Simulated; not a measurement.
# How the atoms sit in AgF

AgF (space group F4̄3m, No. 216), with a = 5.467 Å. The picture shows the structure after relaxing cell and atoms with PBE.

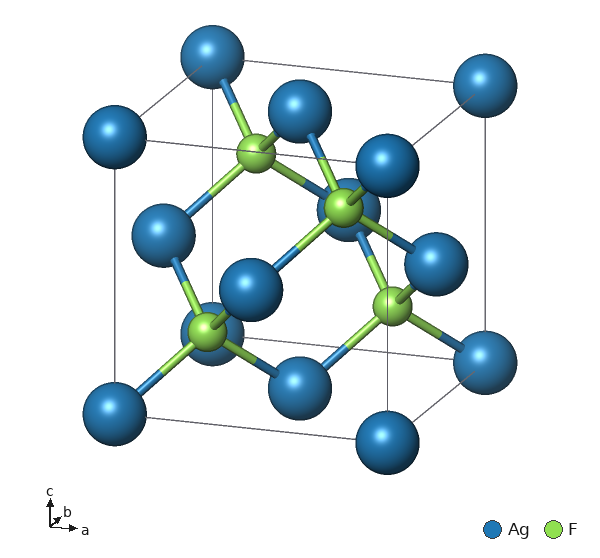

The picture shows more atoms than one cell owns: a corner is shared by eight cells, an edge by four and a face by two. That gives:

| element | place | drawn | share of each | atoms |
| --- | --- | --- | --- | --- |
| Ag | at a corner | 8 | 1/8 | 1 |
| Ag | on a face | 6 | 1/2 | 3 |
| F | inside | 4 | 1 | 4 |

So the cell holds 4 Ag and 4 F, which is four formula units of AgF.

Its volume is 163.36 Å³ and the atoms in it weigh 507.47 u, so the density is 507.47 × 1.6605 / 163.36 = 5.16 g/cm³.

This arrangement was built for the calculation; it isn't taken from a measured crystal.

Run time: 8.6 s on 2 threads of Intel Xeon Platinum 8488C (Sapphire Rapids), shared host (cell relaxation, PBE, AgF, 2 atoms, k-mesh 12×12×12, cutoff 420 eV).
